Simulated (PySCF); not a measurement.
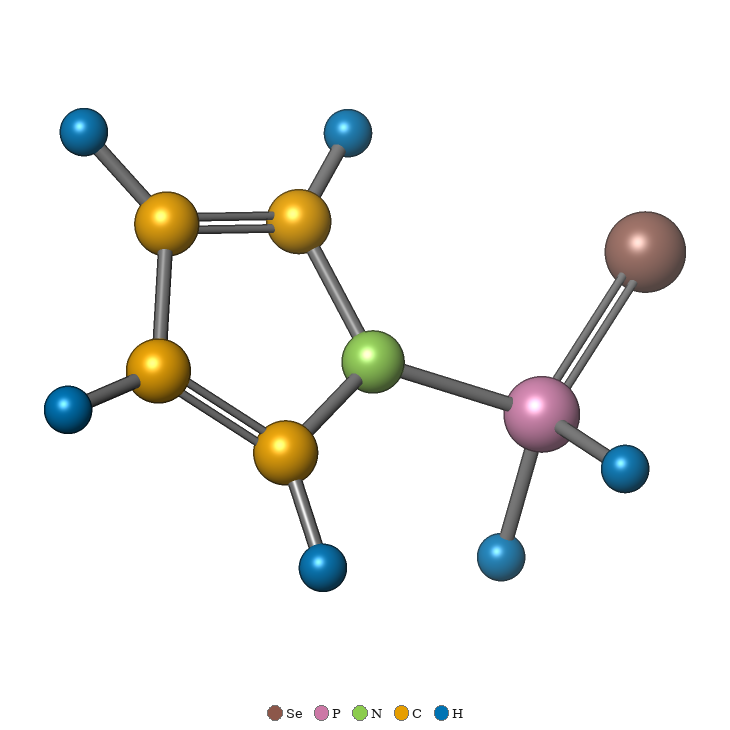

A ball-and-stick model of a molecule.

The geometry was computed by an optimisation with GFN2-xTB. No frequency run is at hand to confirm it as a minimum.

Which formula does it have?

Answer. C4H6NPSe, 13 atoms: 4 carbon, 6 hydrogen, 1 nitrogen, 1 phosphorus and 1 selenium.

Does it have rings?

Answer. Independent rings (smallest set): 1 of 5 members, 1 of them aromatic.

What is the point group of this geometry?

Answer. Cs.

More results for the same structure follow; atom numbers are the same in all pictures, views and colours differ.

## Shape

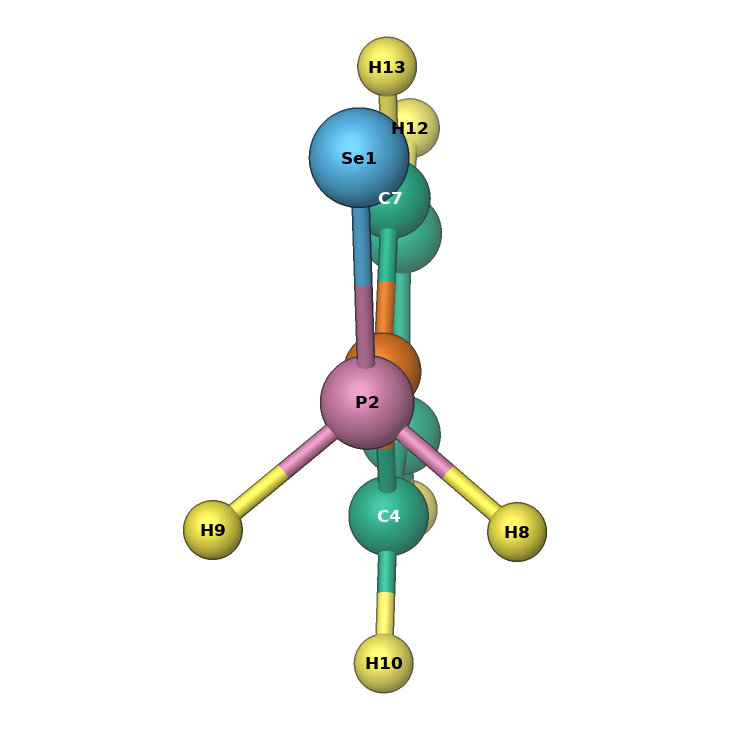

N3 lies behind P2. The molecule seen nearly along the P2–N3 bond, P2 in front. Depth is shown by fading: the farther an atom, the more it takes the colour of the background. No frequency run is at hand to confirm it as a minimum.

What is the torsion angle Se1–P2–N3–C4? The sign is positive where the front bond must turn clockwise to cover the back bond.

Answer. 180°, antiperiplanar (anti).

## Dipole moment

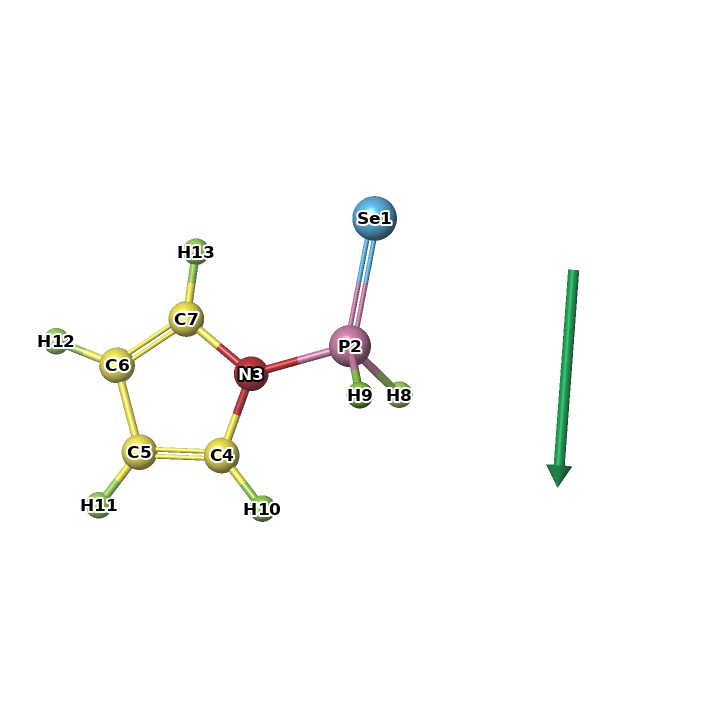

The arrow beside the molecule shows the direction of the dipole moment, from the negative to the positive end (its length means nothing). No frequency run is at hand to confirm it as a minimum. Method: PBE0/def2-SVPD, gas phase (PySCF 2.14.0).

How large is the dipole moment?

Answer. 2.91 D; it points from the side of Se1 to the side of H11 (the outermost atoms at the two ends).

## Ring current

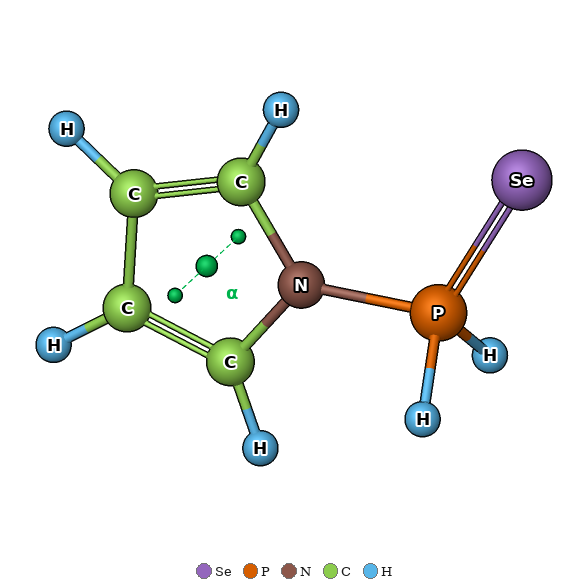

The small points mark where nucleus-independent chemical shifts (NICS) were computed: at the centre of each lettered ring and 1 Å above and below it. No frequency run is at hand to confirm it as a minimum. Method: GIAO PBE0/pcSseg-1 NMR shielding, non-relativistic, gas phase (PySCF 2.14.0).

Give NICS(0), NICS(1) and the out-of-plane component NICS(1)zz for each ring (means of the two sides).

```csv
ring,members,NICS(0),NICS(1),NICS(1)zz
α,C4N,−11.9,−10.3,−26.6
```

Values in ppm.

What do the values say about the ring currents?

Answer. Ring α: diatropic, as in an aromatic ring. NICS is one index among several.

## NMR shielding

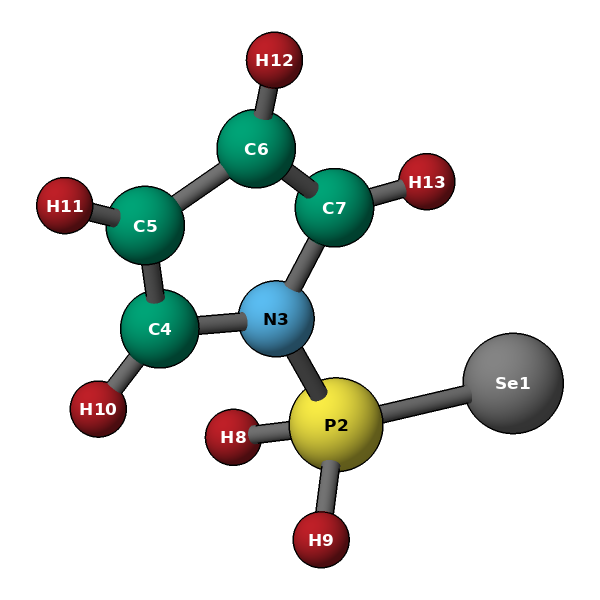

No frequency run is at hand to confirm it as a minimum. Level of theory: GIAO PBE0/pcSseg-1 NMR shielding, non-relativistic, gas phase (PySCF 2.14.0). Principal shieldings σ11 ≤ σ22 ≤ σ33, span Ω = σ33 − σ11, skew κ = 3(σiso − σ22)/Ω.

Give the shielding tensors of the C atoms.

| atom | σ11 | σ22 | σ33 | σiso | Ω | κ |
| --- | --- | --- | --- | --- | --- | --- |
| C4 | −12.5 | 69.3 | 136.5 | 64.5 | 149.0 | −0.10 |
| C5 | −20.1 | 56.0 | 157.5 | 64.4 | 177.6 | 0.14 |
| C6 | −13.9 | 58.9 | 165.3 | 70.1 | 179.2 | 0.19 |
| C7 | −31.1 | 61.9 | 146.1 | 59.0 | 177.2 | −0.05 |

Shieldings and span in ppm.

The geometry is semi-empirical. Around P, Se such bond lengths and angles can be off by a tenth of an ångström or more and by several degrees, and values that hang on the shape move with them.

Wall time of the runs with 13 atoms in the input: PBE0/pcSseg-1 NMR shielding, 45 s; TDDFT PBE0/def2-SVPD, 59 s. They ran on one thread of Arm Neoverse N1. The times give a sense of scale, and aren't a controlled comparison. The hosts were shared, so the times are rough.
